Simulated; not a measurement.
# 1T-ZrSe₂ monolayer: electron bands

1T-ZrSe₂ monolayer; a = 3.755 Å in the plane. The bands below were computed with PBE (a plane-wave cutoff of 420 eV and 12 × 12 × 1 k-points). Zero is the top of the valence band.

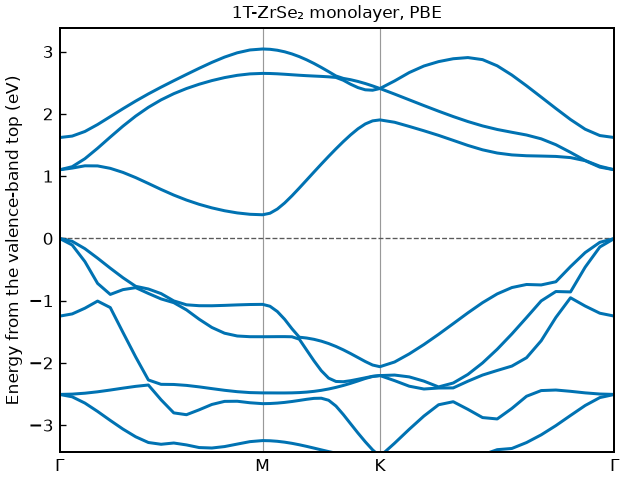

Along this path the valence-band top lies at Γ and the conduction-band bottom at M. The gap between them is 0.38 eV and indirect; the smallest vertical gap is 1.10 eV, at Γ. Gaps from PBE tend to fall short of measured ones, often by a third or more. The run leaves out spin–orbit coupling, which splits some of these bands by up to a few tenths of an eV.

The run (SCF, bands and DOS, PBE-D3(BJ), ZrSe2, 3 atoms, k-mesh 12×12×1, cutoff 420 eV) took 10 s on 2 threads of Arm Neoverse V2, shared host.
